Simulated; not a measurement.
**Rb$_{2}$N: a changed input and its effect**

System: Rb$_{2}$N (Pnnm, 6 atoms in the cell).
Method of run A: DFT PBE, scalar-relativistic, plane waves, PAW, spin-polarised.

The structure was made by swapping elements on the sites of another compound; it need not be a known phase. Text and figures count atoms from 1; the logs count them from 0 in places.

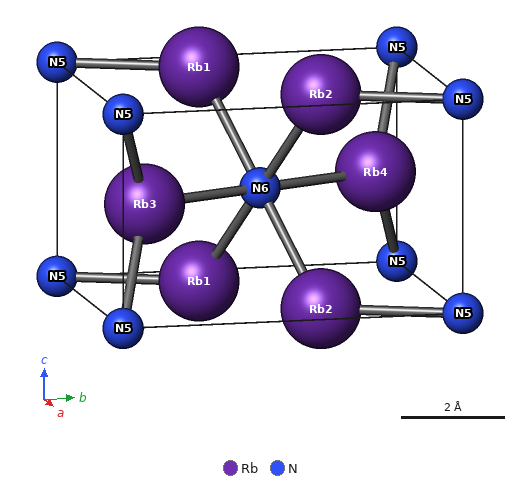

**Figure 1.** The structure (ball-and-stick view of the cell of the calculation, seen slightly off an axis; atoms are numbered from 1 in the order of the input).

### Input file, run A
```yaml
crystal:
  lattice:
    - [5.5935699019, 0.0, 0.0]
    - [0.0, 6.8269088984, 0.0]
    - [0.0, 0.0, 4.2618154875]
  atoms:
    - { symbol: Rb, position: [0.2004, 0.3787, 0.0] }
    - { symbol: Rb, position: [0.7996, 0.6213, 0.0] }
    - { symbol: Rb, position: [0.7004, 0.1213, 0.5] }
    - { symbol: Rb, position: [0.2996, 0.8787, 0.5] }
    - { symbol: "N", position: [0.0, 0.0, 0.0], spin: 1.0 }
    - { symbol: "N", position: [0.5, 0.5, 0.5], spin: 1.0 }
basis:
  ecutwfc: 420
kpoints:
  mp_grid: { grid: [4, 4, 4] }
hamiltonian:
  xc: pbe
scf:
  occupations: { method: gaussian, width: 0.1 }
  lower_state_search: "off"
output:
  forces: true
  stress: true
  eigenvalues: true
  populations: true
magnetization:
  spin_polarized: true
```

Command:
```bash
dft run input.yaml --threads 1 --pin off --max-ram 2560MiB --backend cpu --events-out ev --progress --plain --runs-dir out
```

Hardware: 1 thread of AMD EPYC (Zen 5), 128 GiB of memory available, shared host.

### Output, shortened to warnings, some set-up lines, iterations and results (run A)
```
Basis set: ecut = 420 eV, 3191 PW (Γ), exchange–correlation on 80×96×60 points (8 copies of the dense FFT grid, shifted against one another)
Symmetry: 8 space group operations
k-points: 27 of 64
Initial density: superposition of atomic densities (chi_scale 0.1, normalization cell, long waves kept (reshape's long-wave potential 0.00 eV rms))
[...]
SCF iter   1: F=—  HF=-13831.722427 eV  |F-HF|=—  |Δ(HF+E_count)|=         —  Δρ=1.75e-2 (↑1.75e-2 ↓1.58e-2)  dr2=1.67e0  dr2_m=6.16e-3  M=2.000 μB ∫|m|=2.265 μB  β_m=1.00  …
SCF iter   2: F=—  HF=-13831.533960 eV  |F-HF|=—  |Δ(HF+E_count)|=   1.88e-1  Δρ=9.24e-3 (↑8.74e-3 ↓9.24e-3)  dr2=5.93e-1  dr2_m=3.87e-3  M=2.000 μB ∫|m|=2.303 μB  β_m=1.00  …
SCF iter   3: F=—  HF=-13831.491585 eV  |F-HF|=—  |Δ(HF+E_count)|=   4.24e-2  Δρ=5.57e-3 (↑4.70e-3 ↓5.57e-3)  dr2=2.80e-1  dr2_m=3.51e-3  M=2.000 μB ∫|m|=2.294 μB  β_m=1.00  …
SCF iter   4: F=—  HF=-13831.496901 eV  |F-HF|=—  |Δ(HF+E_count)|=   5.32e-3  Δρ=2.42e-3 (↑2.42e-3 ↓2.06e-3)  dr2=3.11e-2  dr2_m=1.07e-3  M=2.000 μB ∫|m|=2.289 μB  β_m=1.00  …
SCF iter   5: F=—  HF=-13831.505818 eV  |F-HF|=—  |Δ(HF+E_count)|=   8.92e-3  Δρ=1.91e-3 (↑1.45e-3 ↓1.91e-3)  dr2=1.46e-2  dr2_m=1.17e-3  M=2.000 μB ∫|m|=2.290 μB  β_m=1.00  …
[... 13 lines ...]
SCF iter  19: F=—  HF=-13831.537664 eV  |F-HF|=—  |Δ(HF+E_count)|=   7.50e-6  Δρ=6.43e-5 (↑4.12e-6 ↓6.43e-5)  dr2=3.11e-6  dr2_m=1.56e-6  M=2.000 μB ∫|m|=2.251 μB  β_m=0.99  …
SCF iter  20: F=—  HF=-13831.537669 eV  |F-HF|=—  |Δ(HF+E_count)|=   5.02e-6  Δρ=1.74e-5 (↑1.21e-6 ↓1.74e-5)  dr2=2.17e-7  dr2_m=1.12e-7  M=2.000 μB ∫|m|=2.251 μB  β_m=1.00  …
SCF iter  21: F=-13831.537669 eV  HF=-13831.537669 eV  |F-HF|=5.70e-9  |Δ(HF+E_count)|=   3.78e-7  Δρ=3.74e-6 (↑7.12e-7 ↓3.74e-6)  dr2=1.08e-8  dr2_m=5.42e-9  M=2.000 μB …
SCF iter  22: F=-13831.537669 eV  HF=-13831.537669 eV  |F-HF|=4.18e-11  |Δ(HF+E_count)|=   2.22e-8  Δρ=2.99e-7 (↑1.96e-7 ↓2.99e-7)  dr2=6.16e-10  dr2_m=1.44e-11  M=2.000 μB …
SCF 1 converged in 22 iterations: F = -13831.537669 eV  dr2 = 6.16e-10
SCF converged after 22 iterations
Magnetization: 2.0000 μB (24.0000 up, 22.0000 down)
Absolute magnetization: 2.2495 μB (∫|ρ↑−ρ↓|, with the PAW one-centre terms)
Spin contamination: 0.0415 ħ² per cell (⟨S²⟩ above its minimum at these occupations)
Per-site moments (μB) at R_I (Å): [(0.015845930625319332, 1.1497695535297303), (0.01584593062531938, 1.1497695535297303), (0.01584593062531934, 1.1497695535297305), (0.01584593062531917, 1.1497695535297305), (0.9237109440267249, 1.1623843604081778), (0.9237109440267245, 1.162384360408178)]
Free energy (F): -13831.537669 eV
Harris-Foulkes:  -13831.537669 eV  (|F-HF|=4.18e-11)
Internal energy: -13831.521842 eV  (E = F + TS)
E sigma→0 (E₀):  -13831.529756 eV
Entropy (-TS):   -0.015827 eV (-2.638 meV/atom)
Fermi energy:    6.444588 eV
--- Per-component energies (eV) ---
  E_band       = -259.907127
  E_kinetic    = 1030.136422
  E_local      = -2448.394155  (includes V_loc(G=0)·N_el)
  E_nonlocal   = 787.570516
  E_hartree    = 628.889806
  E_xc         = -644.624663
  E_vxc        = -703.122459  (∫ρ·V_xc dr)
  E_paw        = -10724.805740  (= ΣΔE_a)
  E_vpaw       = -183.877583  (= ΣTr[D̂ρ^β])
  E_aug_tail   = 0.000168  (compensation charges beyond the density's cutoff)
  E_ewald      = -2460.294195
  E_smearing   = -0.015827  (= −TS)
  E_closure    = 0.000000  (closes the sum)
  Σ components = -13831.537669   (vs F -13831.537669, Δ=0.00e0)
--- Forces (eV/Å), atoms counted from 1 ---
  atom   1  Rb     1.42554446    -0.92615342     0.00000000
  atom   2  Rb    -1.42554446     0.92615342     0.00000000
  atom   3  Rb     1.42554446     0.92615342     0.00000000
  atom   4  Rb    -1.42554446    -0.92615342     0.00000000
  atom   5  N      0.00000000    -0.00000000     0.00000000
  atom   6  N      0.00000000     0.00000000     0.00000000
  max |Σ_I F_I| component: 1.11e-16 eV/Å
--- Stress (GPa, compression-positive) ---
        8.200086       0.000000       0.000000
        0.000000       6.221920      -0.000000
        0.000000      -0.000000       2.128278
  P = ⅓ Tr σ = 5.5168 GPa (55.168 kbar)
--- Löwdin populations: 6 sites ---
  site symbol       q [e]    m [muB]
     0     Rb      8.2507    -0.0277
     1     Rb      8.2507    -0.0277
     2     Rb      8.2507    -0.0277
     3     Rb      8.2507    -0.0277
     4      N      6.2121     1.0639
     5      N      6.2121     1.0639
  spilling = 0.012459 (of n_electrons = 46.000000)
```

For run B the input was changed thus:
```diff
-    - { symbol: "N", position: [0.0, 0.0, 0.0], spin: 1.0 }
-    - { symbol: "N", position: [0.5, 0.5, 0.5], spin: 1.0 }
+    - { symbol: "N", position: [0.0, 0.0, 0.0] }
+    - { symbol: "N", position: [0.5, 0.5, 0.5] }
-  populations: true
-magnetization:
-  spin_polarized: true
```

Predict how the results change.

With the same functional and potentials, run B lies 70.7 meV per atom higher. The pressure goes from 5.52 to 4.90 GPa. The largest force goes from 1.700 to 1.790 eV/Å. The SCF takes 9 iterations against 22. On the same kind of shared host run B took about 0.25 times as long. The two runs start from different initial densities, which also moves the count.

### Output, shortened to warnings, some set-up lines, iterations and results (run B)
```
Basis set: ecut = 420 eV, 3191 PW (Γ), exchange–correlation on 80×96×60 points (8 copies of the dense FFT grid, shifted against one another)
Symmetry: 8 space group operations
k-points: 27 of 64
Initial density: superposition of atomic densities (neutral atoms: chi_scale 0, normalization atom), corrected by the library's trained network
[...]
SCF iter   1: F=—  HF=-13831.107663 eV  |F-HF|=—  |Δ(HF+E_count)|=         —  Δρ=4.80e-3  dr2=3.19e-2  ethr=1.77e-3  ⟨swp⟩=9.3  Hψ=4470  notcnv=0  defer=2
SCF iter   2: F=—  HF=-13831.115959 eV  |F-HF|=—  |Δ(HF+E_count)|=   8.30e-3  Δρ=3.95e-3  dr2=2.02e-2  ethr=6.94e-5  ⟨swp⟩=3.0  Hψ=1647  notcnv=0  defer=27
SCF iter   3: F=—  HF=-13831.114390 eV  |F-HF|=—  |Δ(HF+E_count)|=   1.57e-3  Δρ=1.83e-3  dr2=9.16e-3  ethr=4.39e-5  ⟨swp⟩=1.0  Hψ=756  notcnv=0  defer=27
SCF iter   4: F=—  HF=-13831.113539 eV  |F-HF|=—  |Δ(HF+E_count)|=   8.51e-4  Δρ=1.04e-3  dr2=3.04e-3  ethr=1.99e-5  ⟨swp⟩=2.0  Hψ=833  notcnv=0  defer=27
SCF iter   5: F=—  HF=-13831.113241 eV  |F-HF|=—  |Δ(HF+E_count)|=   2.98e-4  Δρ=4.04e-4  dr2=3.43e-4  ethr=6.60e-6  ⟨swp⟩=2.0  Hψ=897  notcnv=0  defer=27
SCF iter   6: F=—  HF=-13831.113288 eV  |F-HF|=—  |Δ(HF+E_count)|=   4.70e-5  Δρ=2.49e-4  dr2=5.78e-5  ethr=7.45e-7  ⟨swp⟩=2.0  Hψ=1284  notcnv=0  defer=27
SCF iter   7: F=—  HF=-13831.113348 eV  |F-HF|=—  |Δ(HF+E_count)|=   6.00e-5  Δρ=7.46e-5  dr2=3.99e-6  ethr=1.26e-7  ⟨swp⟩=2.2  Hψ=1213  notcnv=0  defer=27
SCF iter   8: F=—  HF=-13831.113349 eV  |F-HF|=—  |Δ(HF+E_count)|=   1.14e-6  Δρ=2.35e-5  dr2=4.03e-7  ethr=8.66e-9  ⟨swp⟩=2.5  Hψ=1064  notcnv=0  defer=27
SCF iter   9: F=-13831.113350 eV  HF=-13831.113350 eV  |F-HF|=5.36e-8  |Δ(HF+E_count)|=   3.54e-7  Δρ=4.47e-6  dr2=3.07e-8  ethr=2.17e-10  ⟨swp⟩=10.0  Hψ=3740  notcnv=0
SCF 1 converged in 9 iterations: F = -13831.113350 eV  dr2 = 3.07e-8
SCF converged after 9 iterations
Free energy (F): -13831.113350 eV
Harris-Foulkes:  -13831.113350 eV  (|F-HF|=5.36e-8)
Internal energy: -13831.031227 eV  (E = F + TS)
E sigma→0 (E₀):  -13831.072288 eV
Entropy (-TS):   -0.082123 eV (-13.687 meV/atom)
Fermi energy:    5.981359 eV
--- Per-component energies (eV) ---
  E_band       = -259.249539
  E_kinetic    = 1028.769146
  E_local      = -2447.176595  (includes V_loc(G=0)·N_el)
  E_nonlocal   = 787.130500
  E_hartree    = 628.616447
  E_xc         = -643.727474
  E_vxc        = -701.991121  (∫ρ·V_xc dr)
  E_paw        = -10724.349223  (= ΣΔE_a)
  E_vpaw       = -183.212791  (= ΣTr[D̂ρ^β])
  E_aug_tail   = 0.000167  (compensation charges beyond the density's cutoff)
  E_ewald      = -2460.294195
  E_smearing   = -0.082123  (= −TS)
  E_closure    = -0.000000  (closes the sum)
  Σ components = -13831.113350   (vs F -13831.113350, Δ=0.00e0)
--- Forces (eV/Å), atoms counted from 1 ---
  atom   1  Rb     1.48706711    -0.99569608     0.00000000
  atom   2  Rb    -1.48706711     0.99569608     0.00000000
  atom   3  Rb     1.48706711     0.99569608     0.00000000
  atom   4  Rb    -1.48706711    -0.99569608     0.00000000
  atom   5  N      0.00000000    -0.00000000     0.00000000
  atom   6  N      0.00000000     0.00000000     0.00000000
  max |Σ_I F_I| component: 2.22e-16 eV/Å
--- Stress (GPa, compression-positive) ---
        7.242595       0.000000       0.000000
        0.000000       5.081977       0.000000
        0.000000       0.000000       2.373420
  P = ⅓ Tr σ = 4.8993 GPa (48.993 kbar)
```

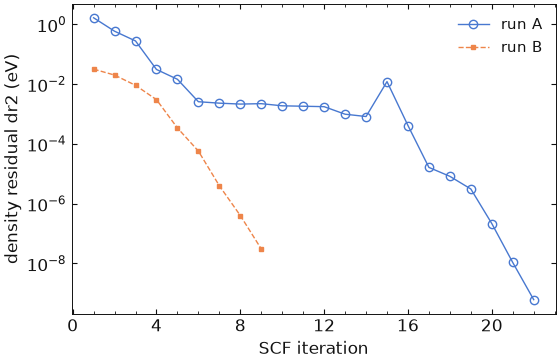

**Figure 2.** Convergence of the two runs: density residual dr2 against the SCF iteration. Run A takes 22 iterations in all, and run B takes 9.

### The two runs side by side

| quantity | run A | run B |
| --- | --- | --- |
| outcome | converged | converged |
| free energy per atom (eV) | −2305.2563 | −2305.1856 |
| energy per atom, smearing taken to zero (eV) | −2305.2550 | −2305.1787 |
| gap on the mesh (eV) | 0.00 | 0.00 |
| net moment of the cell (μB) | 2.00 | – |
| absolute moment of the cell (μB) | 2.25 | – |
| pressure (GPa) | 5.52 | 4.90 |
| largest force (eV/Å) | 1.700 | 1.790 |
| SCF iterations | 22 | 9 |
| irreducible k-points | 27 | 27 |
| plane waves at Γ | 3191 | 3191 |
| wall time (shared host) | 11 s | 2.7 s |
